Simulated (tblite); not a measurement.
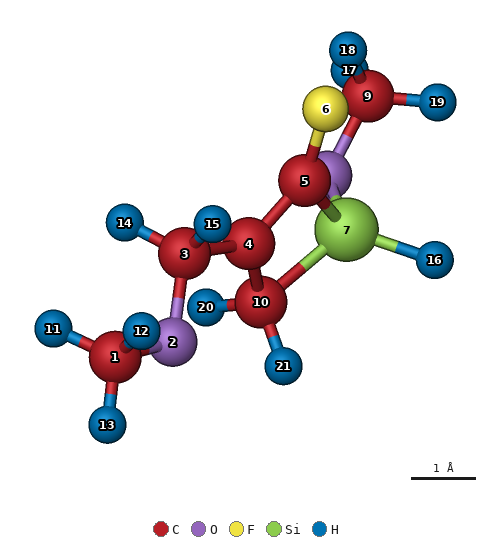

Fig. 1: The structure as given in the input (ball-and-stick view, seen at a tilt; atoms are numbered from 1 in the order of the input). Bond lengths as drawn: C–C 1.36 to 1.58 Å, C–F 1.34 Å, C–H 1.08 to 1.10 Å, C–O 1.41 to 1.44 Å, C–Si 1.87 Å, H–Si 1.47 Å and O–Si 1.66 Å.

## Geometry relaxation of C$_{6}$H$_{11}$FO$_{2}$Si (part 1 of 4)

The run: geometry relaxation of C$_{6}$H$_{11}$FO$_{2}$Si. Method and program: GFN2-xTB geometry optimisation, gas phase (tblite 0.8.0).

It belongs to a series of runs on one base structure; here: H on C replaced by CH2OCH3.

**The program's output**
```
step      E/eV     max force
  0    -898.26032    2.545
  1    -898.40879    0.837
  2    -898.44861    0.557
  3    -898.48346    0.531
  4    -898.52190    0.559
  5    -898.54970    0.403
  6    -898.57185    0.379
  7    -898.58677    0.233
  8    -898.59603    0.221
  9    -898.60157    0.172
 10    -898.60488    0.120
 11    -898.60734    0.109
 12    -898.60970    0.125
 13    -898.61198    0.113
 14    -898.61408    0.106
 15    -898.61598    0.105
 16    -898.61783    0.087
 17    -898.61977    0.105
 18    -898.62171    0.105
 19    -898.62368    0.106
 20    -898.62600    0.117
 21    -898.62909    0.141
 22    -898.63292    0.154
 23    -898.63658    0.146
 24    -898.63949    0.135
 25    -898.64211    0.110
 26    -898.64489    0.139
 27    -898.64776    0.119
 28    -898.65018    0.111
 29    -898.65193    0.086
 30    -898.65340    0.104
 31    -898.65508    0.126
 32    -898.65687    0.113
 33    -898.65840    0.078
 34    -898.65963    0.072
 35    -898.66078    0.074
 36    -898.66186    0.094
 37    -898.66267    0.077
 38    -898.66318    0.042
 39    -898.66351    0.032
 40    -898.66377    0.035
 41    -898.66398    0.036
 42    -898.66416    0.037
 43    -898.66433    0.032
 44    -898.66454    0.032
 45    -898.66482    0.043
 46    -898.66519    0.052
 47    -898.66562    0.066
 48    -898.66612    0.061
 49    -898.66661    0.050
 50    -898.66703    0.046
 51    -898.66739    0.041
 52    -898.66777    0.045
 53    -898.66821    0.053
 54    -898.66867    0.049
 55    -898.66905    0.041
 56    -898.66934    0.035
 57    -898.66959    0.032
 58    -898.66984    0.035
 59    -898.67010    0.036
 60    -898.67037    0.038
 61    -898.67068    0.043
 62    -898.67111    0.056
 63    -898.67175    0.069
 64    -898.67249    0.073
 65    -898.67317    0.063
 66    -898.67356    0.043
 67    -898.67384    0.038
 68    -898.67403    0.032
 69    -898.67428    0.034
 70    -898.67442    0.033
 71    -898.67453    0.028
 72    -898.67464    0.021
 73    -898.67476    0.024
 74    -898.67486    0.023
 75    -898.67496    0.026
 76    -898.67507    0.024
 77    -898.67520    0.025
 78    -898.67532    0.025
 79    -898.67543    0.026
 80    -898.67554    0.028
 81    -898.67570    0.031
 82    -898.67588    0.037
 83    -898.67605    0.029
 84    -898.67617    0.023
 85    -898.67628    0.026
 86    -898.67640    0.030
 87    -898.67658    0.034
 88    -898.67675    0.027
 89    -898.67689    0.027
 90    -898.67698    0.019
 91    -898.67706    0.016
 92    -898.67711    0.013
 93    -898.67714    0.010
```

**Trajectory as extended XYZ (Å, eV, eV/Å), 39 of the 94 frames kept, from step=0 to step=93**
```
21
Properties=species:S:1:pos:R:3:forces:R:3 step=0 energy=-898.26032
C     4.0276   -0.3469    0.4650   -0.9860   0.0990  -0.2100
O     2.7215   -0.2472   -0.1252    0.7200   0.0500   0.8090
C     1.7867    0.2614    0.8137   -1.6100   0.1490  -1.9650
C     0.3937    0.3436    0.0690    0.4070   0.0830   0.7780
C    -0.6615    1.1684    0.2787    0.7470  -0.6900  -0.4060
F    -0.8618    2.1861    1.1308    0.4900   0.2180   0.4490
Si   -1.7246    0.4542   -1.0817   -1.5980   0.1080  -0.2360
O    -3.1178   -0.2826   -0.5725    0.4850   0.7420  -0.2170
C    -4.1375    0.5132   -0.0018   -0.3940  -0.1890  -0.0220
C    -0.1612   -0.5694   -1.0605    0.8450  -0.0830   0.2760
H     4.0024   -1.0220    1.3246    0.0100   0.0340   0.1020
H     4.3711    0.6421    0.7712    0.0630   0.0790   0.1240
H     4.7006   -0.7455   -0.2733    0.1000  -0.1320  -0.3790
H     1.6992   -0.4002    1.6744   -0.0490  -0.1410   0.2170
H     2.0743    1.2751    1.1398   -0.1020  -0.1520   0.0170
H    -1.9336    1.3537   -2.2292   -0.0730  -0.1550   0.1440
H    -4.9875   -0.1293    0.2471    0.1540  -0.1100  -0.1020
H    -3.8024    0.9847    0.9245    0.0950   0.0770  -0.1510
H    -4.4969    1.2795   -0.7031    0.2370  -0.1350   0.1640
H    -0.3020   -1.6178   -0.7917    0.3490   0.1980   0.1260
H     0.4005   -0.5267   -2.0003    0.1090  -0.0490   0.4800
21
Properties=species:S:1:pos:R:3:forces:R:3 step=2 energy=-898.44861
C     4.0075   -0.3442    0.4621    0.0680   0.0270   0.0950
O     2.7339   -0.2467   -0.1106   -0.2250  -0.0380  -0.2060
C     1.7475    0.2639    0.7709    0.0530  -0.0840   0.0400
C     0.4052    0.3387    0.0823   -0.3810  -0.0140  -0.1800
C    -0.6481    1.1575    0.2703    0.1600  -0.0510  -0.0690
F    -0.8432    2.1870    1.1409    0.5240  -0.1590   0.1040
Si   -1.7545    0.4571   -1.0871    0.2600   0.0700   0.0400
O    -3.1125   -0.2625   -0.5762   -0.2030   0.1740  -0.0050
C    -4.1459    0.5091   -0.0014   -0.0690   0.0080   0.0560
C    -0.1435   -0.5658   -1.0481    0.0220   0.0910   0.1880
H     4.0027   -1.0203    1.3277   -0.0020   0.0600   0.0590
H     4.3727    0.6432    0.7751    0.0070  -0.0220   0.0840
H     4.6989   -0.7476   -0.2823   -0.2660   0.0560  -0.0430
H     1.6964   -0.3989    1.6729   -0.1600   0.2060  -0.3390
H     2.0681    1.2672    1.1379   -0.2900  -0.2470  -0.1640
H    -1.9369    1.3501   -2.2263   -0.1220  -0.0060  -0.0390
H    -4.9845   -0.1355    0.2441   -0.0090  -0.2300  -0.0510
H    -3.8001    0.9866    0.9186    0.0160   0.0380  -0.1020
H    -4.4902    1.2759   -0.6985    0.0540   0.0000   0.0470
H    -0.2895   -1.6126   -0.7864    0.3270   0.1070   0.1800
H     0.4069   -0.5277   -1.9864    0.2360   0.0140   0.3040
21
Properties=species:S:1:pos:R:3:forces:R:3 step=5 energy=-898.54970
C     3.9946   -0.3392    0.4674   -0.0540  -0.0130  -0.0530
O     2.7217   -0.2520   -0.1245    0.0390  -0.0340  -0.0870
C     1.7253    0.2540    0.7404    0.1970  -0.0400   0.0740
C     0.3910    0.3277    0.0742    0.1050   0.1160  -0.0300
C    -0.6363    1.1608    0.2629   -0.1030   0.1960   0.1450
F    -0.7582    2.1680    1.1631    0.2830   0.0990   0.1580
Si   -1.7496    0.4662   -1.0857    0.0600   0.0100   0.0020
O    -3.1233   -0.2308   -0.5845    0.1540  -0.1980  -0.0970
C    -4.1616    0.5076    0.0045    0.0560   0.0170  -0.0690
C    -0.1349   -0.5596   -1.0274   -0.2080  -0.1970  -0.2840
H     4.0008   -1.0114    1.3371   -0.0890   0.0250  -0.0300
H     4.3726    0.6419    0.7881   -0.1130  -0.0030  -0.0260
H     4.6635   -0.7419   -0.2940   -0.0820   0.0240   0.0180
H     1.6706   -0.3806    1.6353   -0.1610  -0.2910   0.1390
H     2.0269    1.2399    1.1153   -0.0650   0.3020  -0.0820
H    -1.9553    1.3470   -2.2301   -0.0430   0.0080  -0.0480
H    -4.9830   -0.1684    0.2357    0.0350  -0.0010  -0.0050
H    -3.7980    0.9939    0.9069   -0.0940   0.0090   0.1550
H    -4.4845    1.2769   -0.6908   -0.2500   0.1120  -0.0360
H    -0.2377   -1.6003   -0.7552    0.0960  -0.1860   0.1940
H     0.4464   -0.5252   -1.9390    0.2370   0.0450  -0.0360
21
Properties=species:S:1:pos:R:3:forces:R:3 step=7 energy=-898.58677
C     3.9854   -0.3377    0.4667   -0.0750  -0.0090  -0.0530
O     2.7174   -0.2562   -0.1360    0.0150   0.0480   0.1510
C     1.7265    0.2474    0.7324   -0.2070   0.0840  -0.0180
C     0.3866    0.3308    0.0665    0.1430  -0.0300  -0.0420
C    -0.6332    1.1715    0.2677    0.0950   0.0060   0.0760
F    -0.6990    2.1667    1.1847    0.1240   0.1650   0.1090
Si   -1.7427    0.4717   -1.0852   -0.1300   0.0330  -0.0570
O    -3.1204   -0.2279   -0.5937    0.0470  -0.0200   0.0160
C    -4.1646    0.5079    0.0024    0.0840  -0.0160  -0.0880
C    -0.1418   -0.5679   -1.0332    0.1600  -0.0320   0.0320
H     3.9935   -1.0058    1.3393   -0.1160  -0.0140  -0.0580
H     4.3645    0.6412    0.7922   -0.1370   0.0240  -0.0710
H     4.6423   -0.7380   -0.2988    0.1170  -0.0450  -0.0370
H     1.6482   -0.3905    1.6254   -0.0320  -0.2120   0.0890
H     2.0034    1.2458    1.0988    0.0620   0.1590  -0.0340
H    -1.9668    1.3459   -2.2350    0.0100  -0.0110   0.0010
H    -4.9792   -0.1835    0.2311    0.1140   0.1190  -0.0230
H    -3.8038    0.9970    0.9105   -0.1200  -0.0940   0.0160
H    -4.4983    1.2837   -0.6888   -0.1730  -0.0440   0.0440
H    -0.2071   -1.6062   -0.7282   -0.0240  -0.0740   0.0340
H     0.4801   -0.5217   -1.9192    0.0420  -0.0380  -0.0880
21
Properties=species:S:1:pos:R:3:forces:R:3 step=10 energy=-898.60488
C     3.9784   -0.3383    0.4622   -0.0100  -0.0030  -0.0130
O     2.7110   -0.2538   -0.1316   -0.0780   0.0060  -0.0220
C     1.7183    0.2502    0.7364    0.0460   0.0020   0.0750
C     0.3909    0.3329    0.0601   -0.0010   0.0110   0.0580
C    -0.6240    1.1770    0.2752    0.0250   0.0180  -0.0210
F    -0.6611    2.1771    1.1993    0.0790  -0.0280  -0.0820
Si   -1.7406    0.4762   -1.0859    0.1110   0.0070   0.0460
O    -3.1157   -0.2284   -0.5960    0.0210   0.0750   0.0100
C    -4.1600    0.5075   -0.0046   -0.0310  -0.0090   0.0110
C    -0.1333   -0.5732   -1.0335    0.0390   0.0540   0.0480
H     3.9795   -1.0053    1.3348   -0.0550  -0.0260  -0.0290
H     4.3483    0.6436    0.7869   -0.0600   0.0240  -0.0440
H     4.6421   -0.7393   -0.3019    0.0150   0.0020   0.0290
H     1.6357   -0.4086    1.6245    0.0040   0.0660  -0.0450
H     1.9976    1.2586    1.0893    0.0120  -0.0650   0.0520
H    -1.9707    1.3454   -2.2380    0.0230  -0.0050   0.0090
H    -4.9692   -0.1815    0.2271   -0.0200  -0.0460  -0.0120
H    -3.8167    0.9897    0.9131   -0.0180  -0.0330  -0.0140
H    -4.5195    1.2822   -0.6848   -0.0270  -0.0460  -0.0040
H    -0.1964   -1.6124   -0.7153   -0.0210   0.0730  -0.0480
H     0.4965   -0.5252   -1.9179   -0.0550  -0.0760  -0.0040
21
Properties=species:S:1:pos:R:3:forces:R:3 step=12 energy=-898.60970
C     3.9745   -0.3387    0.4594   -0.0380   0.0030  -0.0100
O     2.7040   -0.2522   -0.1302    0.0220  -0.0410  -0.0950
C     1.7166    0.2521    0.7416    0.1020  -0.0310  -0.0140
C     0.3940    0.3338    0.0631    0.0070   0.0170   0.0310
C    -0.6183    1.1795    0.2759    0.0090   0.0460  -0.0180
F    -0.6442    2.1797    1.1977    0.0410   0.0230  -0.0410
Si   -1.7339    0.4784   -1.0833    0.0400   0.0330   0.0050
O    -3.1120   -0.2222   -0.5958    0.0440   0.0360  -0.0120
C    -4.1607    0.5064   -0.0064   -0.0420  -0.0260   0.0180
C    -0.1260   -0.5705   -1.0292   -0.0710   0.0010  -0.0410
H     3.9704   -1.0074    1.3308   -0.0220  -0.0020  -0.0170
H     4.3381    0.6463    0.7814   -0.0260  -0.0010  -0.0160
H     4.6445   -0.7400   -0.3009   -0.0520   0.0230   0.0340
H     1.6328   -0.4102    1.6223    0.0060   0.0310   0.0610
H     1.9982    1.2582    1.0912    0.0220  -0.0110   0.1000
H    -1.9695    1.3446   -2.2378    0.0390  -0.0110   0.0210
H    -4.9671   -0.1837    0.2249   -0.0520  -0.1130  -0.0090
H    -3.8226    0.9843    0.9127    0.0080   0.0260   0.0340
H    -4.5285    1.2775   -0.6837   -0.0070   0.0030  -0.0400
H    -0.1958   -1.6090   -0.7155   -0.0170   0.0180   0.0010
H     0.4966   -0.5325   -1.9187   -0.0140  -0.0260   0.0080
21
Properties=species:S:1:pos:R:3:forces:R:3 step=15 energy=-898.61598
C     3.9641   -0.3389    0.4541    0.0020  -0.0030  -0.0040
O     2.6968   -0.2547   -0.1384    0.0230  -0.0020   0.0230
C     1.7222    0.2509    0.7449   -0.0520  -0.0150  -0.0400
C     0.3998    0.3356    0.0678    0.0140  -0.0040  -0.0660
C    -0.6064    1.1888    0.2747    0.0490   0.0310  -0.0040
F    -0.6132    2.1893    1.1928   -0.0120   0.1030   0.0190
Si   -1.7227    0.4871   -1.0796   -0.0840   0.0450  -0.0030
O    -3.1036   -0.2085   -0.5960   -0.0270  -0.0160   0.0230
C    -4.1670    0.5011   -0.0067   -0.0070  -0.0200   0.0020
C    -0.1233   -0.5668   -1.0266   -0.0300  -0.0310  -0.0050
H     3.9545   -1.0097    1.3235    0.0010   0.0240   0.0140
H     4.3201    0.6497    0.7725    0.0010  -0.0130   0.0260
H     4.6411   -0.7386   -0.2973   -0.0100  -0.0070  -0.0440
H     1.6305   -0.4092    1.6264    0.0590  -0.0210   0.0370
H     2.0022    1.2549    1.1057    0.0560  -0.0370   0.0260
H    -1.9626    1.3430   -2.2361    0.0430   0.0420  -0.0360
H    -4.9682   -0.2016    0.2194    0.0470  -0.0490  -0.0270
H    -3.8315    0.9798    0.9151   -0.0500   0.0080  -0.0090
H    -4.5418    1.2700   -0.6858    0.0080  -0.0300   0.0120
H    -0.1967   -1.6032   -0.7133   -0.0450  -0.0480   0.0510
H     0.4968   -0.5447   -1.9177    0.0150   0.0450   0.0050
21
Properties=species:S:1:pos:R:3:forces:R:3 step=17 energy=-898.61977
C     3.9588   -0.3393    0.4507    0.0460  -0.0090   0.0050
O     2.6947   -0.2570   -0.1431   -0.0380   0.0210   0.0680
C     1.7247    0.2482    0.7450   -0.0540  -0.0050   0.0430
C     0.4038    0.3371    0.0658   -0.0260   0.0200  -0.0110
C    -0.5962    1.1980    0.2732    0.0010   0.0330  -0.0200
F    -0.5981    2.2037    1.1893    0.0040   0.0260  -0.0410
Si   -1.7215    0.4962   -1.0772   -0.0080   0.0190   0.0280
O    -3.1003   -0.2022   -0.5941   -0.0190  -0.0220   0.0280
C    -4.1718    0.4961   -0.0062    0.0120  -0.0110  -0.0100
C    -0.1264   -0.5671   -1.0266    0.0080   0.0050   0.0520
H     3.9456   -1.0092    1.3203    0.0200   0.0130   0.0290
H     4.3100    0.6504    0.7694    0.0250  -0.0050   0.0360
H     4.6378   -0.7380   -0.2981    0.0200  -0.0190  -0.0600
H     1.6352   -0.4095    1.6330    0.0470  -0.0240  -0.0750
H     2.0105    1.2492    1.1184    0.0260  -0.0770  -0.0670
H    -1.9537    1.3460   -2.2379    0.0250   0.0630  -0.0520
H    -4.9661   -0.2179    0.2140    0.0640  -0.0020  -0.0180
H    -3.8408    0.9783    0.9164   -0.0780  -0.0200  -0.0250
H    -4.5485    1.2632   -0.6870   -0.0110  -0.0430   0.0280
H    -0.2027   -1.6034   -0.7087   -0.0430   0.0020   0.0310
H     0.4964   -0.5482   -1.9171   -0.0220   0.0360   0.0300
21
Properties=species:S:1:pos:R:3:forces:R:3 step=20 energy=-898.62600
C     3.9551   -0.3412    0.4458    0.0080  -0.0020   0.0120
O     2.6886   -0.2596   -0.1435    0.0300  -0.0340  -0.0400
C     1.7230    0.2425    0.7489    0.0570  -0.0180   0.0060
C     0.4066    0.3427    0.0647   -0.0370   0.0120   0.1100
C    -0.5812    1.2183    0.2672   -0.0550   0.0230  -0.0250
F    -0.5720    2.2309    1.1768    0.0110  -0.0050  -0.0710
Si   -1.7205    0.5142   -1.0720    0.0620   0.0010  -0.0550
O    -3.0938   -0.1947   -0.5882    0.0840   0.0190  -0.0040
C    -4.1779    0.4853   -0.0073    0.0110  -0.0210  -0.0180
C    -0.1322   -0.5660   -1.0193   -0.0290   0.0520   0.0440
H     3.9355   -1.0068    1.3190    0.0710  -0.0170   0.0020
H     4.2984    0.6503    0.7695    0.0640  -0.0170   0.0020
H     4.6337   -0.7390   -0.3068   -0.0200   0.0110   0.0230
H     1.6474   -0.4167    1.6343   -0.0560  -0.0900  -0.0420
H     2.0268    1.2323    1.1292   -0.0290   0.0540  -0.0580
H    -1.9354    1.3588   -2.2461    0.0030   0.0070   0.0390
H    -4.9554   -0.2462    0.2031   -0.0260  -0.0220   0.0120
H    -3.8672    0.9735    0.9171   -0.0330  -0.0170   0.0330
H    -4.5624    1.2468   -0.6864   -0.0450  -0.0070  -0.0330
H    -0.2182   -1.6020   -0.6961   -0.0160   0.0760   0.0040
H     0.4921   -0.5490   -1.9104   -0.0550  -0.0050   0.0590
```

The GFN2-xTB geometry optimisation behind this (21 atoms in its input) took 0.87 s of wall time on one thread of Arm Neoverse V1, with a peak memory of 0.18 GiB. The host was shared with other jobs.
